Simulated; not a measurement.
# Run report: Si₃O, single-point calculation

- system: Si₃O (R-3c, 8 atoms in the cell)
- method: DFT PBEsol, scalar-relativistic, plane waves, PAW, no spin polarisation

Figures and captions count atoms from 1; the log counts them from 0 in places.

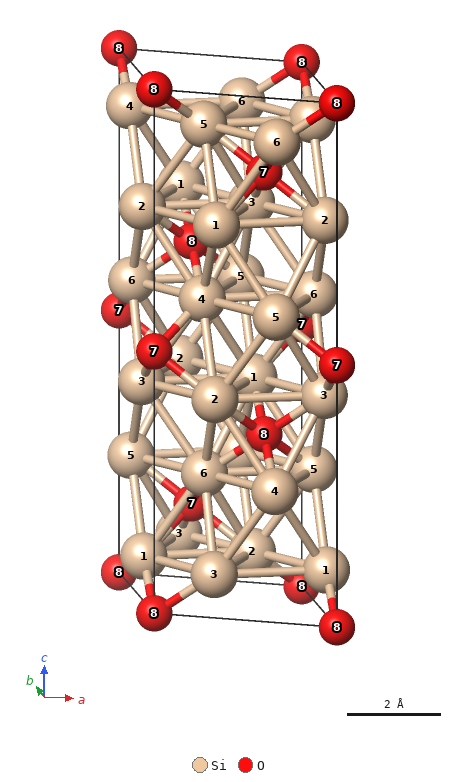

*The input geometry (ball-and-stick view of the cell 3 times as large as that of the calculation, set on its symmetry axes, seen slightly off an axis; atoms are numbered from 1 in the order of the input). An atom can appear more than once, as a periodic image.*

Near neighbours in the periodic cell (some may lie outside the picture): Si has 2 O at 1.68 Å and 12 Si at 2.36 to 2.45 Å; O has 6 Si at 1.68 Å.

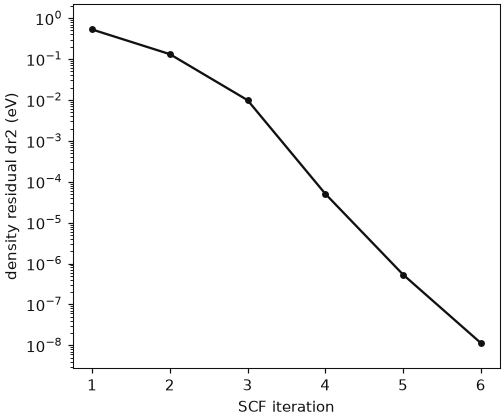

*Convergence of the self-consistent field: density residual dr2 against the SCF iteration.*

The residual falls at every step.

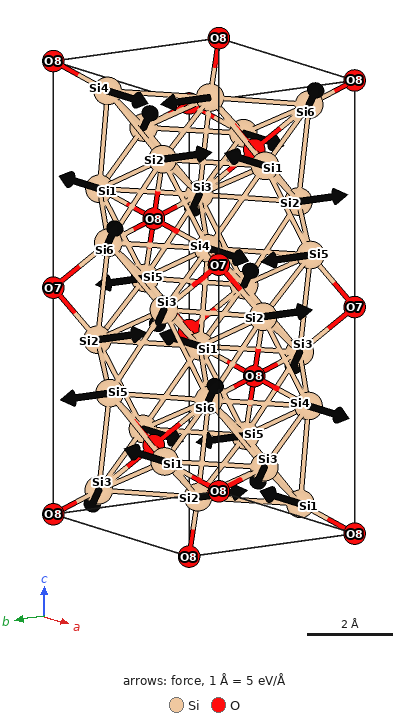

*Forces on the atoms as black arrows (ball-and-stick view of the cell 3 times as large as that of the calculation, set on its symmetry axes, seen at an oblique angle; atoms are numbered from 1 in the order of the input).*

The largest act on all 6 Si atoms (6.31 eV/Å). The geometry is not a stationary point of this energy.

The input that produced these results follows, with the program's output.

**Input**
```yaml
crystal:
  lattice:
    - [2.0832007597, 1.2027365194, 3.846677665]
    - [-2.0832007597, 1.2027365194, 3.846677665]
    - [0.0, -2.4054730388, 3.846677665]
  atoms:
    - { symbol: Si, position: [0.09, 0.41, 0.75] }
    - { symbol: Si, position: [0.75, 0.09, 0.41] }
    - { symbol: Si, position: [0.41, 0.75, 0.09] }
    - { symbol: Si, position: [0.91, 0.59, 0.25] }
    - { symbol: Si, position: [0.25, 0.91, 0.59] }
    - { symbol: Si, position: [0.59, 0.25, 0.91] }
    - { symbol: O, position: [0.5, 0.5, 0.5] }
    - { symbol: O, position: [0.0, 0.0, 0.0] }
basis:
  ecutwfc: 420
kpoints:
  mp_grid: { grid: [6, 6, 6] }
hamiltonian:
  xc: pbesol
scf:
  occupations: { method: gaussian, width: 0.1 }
output:
  forces: true
  stress: true
  eigenvalues: true
```

Launch command:
```bash
dft run input.yaml --threads 4 --pin off --max-ram 12288MiB --backend cpu --events-out ev --progress --plain --runs-dir out
```

**Output**
```
Engine: dft, x86_64-unknown-linux-gnu
Pseudopotentials: kind: paw
Pseudopotential: Si, paw, valence charge 4, recommended cutoff 420 eV (normal), Si.paw
Pseudopotential: O, paw, valence charge 6, recommended cutoff 420 eV (normal), O.paw
Functional definition: PBEsol
  exchange = pbesol_x
  correlation = pbesol_c
Crystal: 8 atoms, lattice volume = 57.828 Å³
Basis set: ecut = 420 eV, 1135 PW (Γ), exchange–correlation on 64×64×64 points (8 copies of the dense FFT grid, shifted against one another)
Bands: 26, of which v1, the nominal top of the filled ones, is band 18 counted from 1 (17 counted from 0)
Symmetry: 12 space group operations
Space group: R-3c (ITA 167), of the structure as read, at distance tolerance 3.9e-5 Å
k-points: 32 of 216
Non-local potential: Si, projectors of the file, l = 0: 2, l = 1: 2, l = 2: 2
Non-local potential: O, projectors of the file, l = 0: 2, l = 1: 2, l = 2: 1
PAW form: soft (Blöchl's): semilocal exchange-correlation on the pseudo side does not see the compensation charge
PAW frozen core: Si, regenerated for the run's functional, and the local potential with it (the file was generated under x = pbe(κ = 0.804, μ = 0.2195149727645171), c = pbe(β = 0.06672455060314922))
PAW frozen core: O, regenerated for the run's functional, and the local potential with it (the file was generated under x = pbe(κ = 0.804, μ = 0.2195149727645171), c = pbe(β = 0.06672455060314922))
PAW one-centre angular grid: Si, 110 points (default); XC on 64 Gauss nodes
PAW one-centre angular grid: O, 110 points (default); XC on 64 Gauss nodes
Initial density: superposition of atomic densities (neutral atoms: chi_scale 0, normalization atom), corrected by the library's trained network
Initial wavefunctions: pseudopotential atomic-orbital guess
Functional: x = pbesol(κ = 0.804, μ = 0.12345679012345678), c = pbesol(β = 0.046)
SCF iter   1: F=—  HF=-4822.808284 eV  |F-HF|=—  |Δ(HF+E_count)|=         —  Δρ=3.29e-2  dr2=5.29e-1  ethr=1.77e-3  ⟨swp⟩=8.0  Hψ=5110  notcnv=0  defer=4
preconditioner: auto → Kerker (q_TF=auto, 2.521 Å⁻¹)  [metal: Δε(μ)=0.033 eV  Ē_g=13.293 eV  σ=0.100 eV  W_gap=0.18  n_scr=14 (ndim 8)  ℏωp=27.6 eV  f_vac=0.000  D(μ)=1.81/eV (n_scr^D=14)]
SCF iter   2: F=—  HF=-4822.660708 eV  |F-HF|=—  |Δ(HF+E_count)|=   1.48e-1  Δρ=1.68e-2  dr2=1.32e-1  ethr=1.47e-3  ⟨swp⟩=2.3  Hψ=1362  notcnv=0  defer=65
SCF iter   3: F=—  HF=-4822.612786 eV  |F-HF|=—  |Δ(HF+E_count)|=   4.79e-2  Δρ=4.48e-3  dr2=9.87e-3  ethr=3.67e-4  ⟨swp⟩=2.0  Hψ=1242  notcnv=0  defer=75
SCF iter   4: F=—  HF=-4822.609003 eV  |F-HF|=—  |Δ(HF+E_count)|=   3.78e-3  Δρ=4.26e-4  dr2=5.07e-5  ethr=2.74e-5  ⟨swp⟩=2.5  Hψ=1344  notcnv=0  defer=75
SCF iter   5: F=—  HF=-4822.608997 eV  |F-HF|=—  |Δ(HF+E_count)|=   5.24e-6  Δρ=4.06e-5  dr2=5.37e-7  ethr=1.41e-7  ⟨swp⟩=2.4  Hψ=1315  notcnv=0  defer=75
SCF iter   6: F=-4822.608997 eV  HF=-4822.608997 eV  |F-HF|=6.73e-9  |Δ(HF+E_count)|=   1.35e-7  Δρ=6.05e-6  dr2=1.14e-8  ethr=2.78e-10  ⟨swp⟩=12.1  Hψ=4431  notcnv=0
SCF 1 converged in 6 iterations: F = -4822.608997 eV  dr2 = 1.14e-8
  greatest PAW one-centre occupation: 0.904 electrons in one spin orbital (limit 2), on the O atom at site 7 (counted from 0), in its partial waves of l = 0
SCF converged after 6 iterations
Free energy (F): -4822.608997 eV
Harris-Foulkes:  -4822.608997 eV  (|F-HF|=6.73e-9)
Internal energy: -4822.600295 eV  (E = F + TS)
E sigma→0 (E₀):  -4822.604646 eV
Entropy (-TS):   -0.008702 eV (-1.088 meV/atom)
Fermi energy:    21.249602 eV
--- Per-component energies (eV) ---
  E_band       = 333.679618
  E_kinetic    = 741.784805
  E_local      = -691.420120  (includes V_loc(G=0)·N_el)
  E_nonlocal   = 264.364944
  E_hartree    = 322.412054
  E_xc         = -521.709029
  E_vxc        = -530.255524  (∫ρ·V_xc dr)
  E_paw        = -3306.784964  (= ΣΔE_a)
  E_vpaw       = -95.626304  (= ΣTr[D̂ρ^β])
  E_aug_tail   = 0.005310  (compensation charges beyond the density's cutoff)
  E_ewald      = -1631.513236
  E_core_change = 0.259940  (= ΣΔE_core)
  E_smearing   = -0.008702  (= −TS)
  E_closure    = 0.000000  (closes the sum)
  Σ components = -4822.608997   (vs F -4822.608997, Δ=0.00e0)
--- Forces (eV/Å), atoms counted from 1 ---
  atom   1  Si    -6.30691254     0.00000000     0.00000000
  atom   2  Si     3.15345627    -5.46194648     0.00000000
  atom   3  Si     3.15345627     5.46194648    -0.00000000
  atom   4  Si     6.30691254     0.00000000     0.00000000
  atom   5  Si    -3.15345627     5.46194648    -0.00000000
  atom   6  Si    -3.15345627    -5.46194648     0.00000000
  atom   7  O     -0.00000000    -0.00000000     0.00000000
  atom   8  O      0.00000000     0.00000000     0.00000000
  max |Σ_I F_I| component: 1.78e-15 eV/Å
--- Stress (GPa, compression-positive) ---
      192.946029       0.000000       0.000000
        0.000000     192.946029       0.000000
        0.000000       0.000000     212.188822
  P = ⅓ Tr σ = 199.3603 GPa (1993.603 kbar)
--- Band table (eV; the first three rows and the last of 32) ---
  k-point 0: bands = ["-9.2352", "-7.8270", "3.9545", "4.3430", "4.3430", "5.7150", "5.7150", "6.1096", "6.6978", "10.9789", "12.5087", "12.5087", "13.6888", "16.2946", "16.2946", "20.5311", "20.9332", "20.9572", "20.9572", "23.6248", "24.3029", "24.3029", "26.8099", "26.8099", "28.9942", "28.9942"]
  k-point 1: bands = ["-9.1279", "-7.9055", "4.0387", "4.1528", "4.3273", "4.7294", "5.5140", "5.8484", "8.1081", "11.3082", "11.6885", "12.9733", "15.2668", "16.1441", "16.8384", "19.5987", "20.6315", "20.8610", "21.2830", "23.1755", "23.6229", "24.0431", "26.0280", "27.0624", "27.9380", "29.5395"]
  k-point 2: bands = ["-8.8418", "-8.1327", "3.7462", "3.8126", "4.2985", "4.4520", "5.0809", "5.3055", "9.9162", "11.0971", "12.7261", "14.1038", "15.7027", "16.3122", "17.6793", "17.7536", "19.9870", "21.1881", "21.6459", "22.3516", "22.6929", "24.3918", "26.4825", "27.1786", "27.8164", "29.3533"]
  k-point 31: bands = ["-8.5313", "-8.5313", "3.8446", "3.8446", "4.8391", "4.8391", "4.8391", "4.8391", "10.4658", "10.4658", "14.9670", "14.9670", "14.9670", "14.9670", "16.7634", "16.7634", "21.1306", "21.1306", "21.9364", "21.9364", "21.9364", "21.9364", "26.4846", "26.4846", "26.4846", "26.4846"]
```

**Results in brief**

```json
{"quantity": "outcome", "value": "converged"}
{"quantity": "space group (tolerance 0.01 Å)", "value": "R-3c (167)"}
{"quantity": "electrons treated", "value": "36"}
{"quantity": "free energy", "value": "−4822.6090 eV"}
{"quantity": "Fermi energy", "value": "21.250 eV"}
{"quantity": "gap on the k-point mesh", "value": "none (metallic)"}
{"quantity": "pressure", "value": "199.36 GPa"}
{"quantity": "largest force (length of the vector)", "value": "6.307 eV/Å"}
{"quantity": "hardware", "value": "4 threads of Intel Xeon (Granite Rapids), 32 GiB of memory available, shared host"}
{"quantity": "wall time", "value": "0.56 s (CPU time 1.7 s)"}
{"quantity": "peak memory", "value": "0.4 GiB"}
```

**Remarks**

The cell is under a pressure of 199 GPa at this level, so it is not at its equilibrium volume.
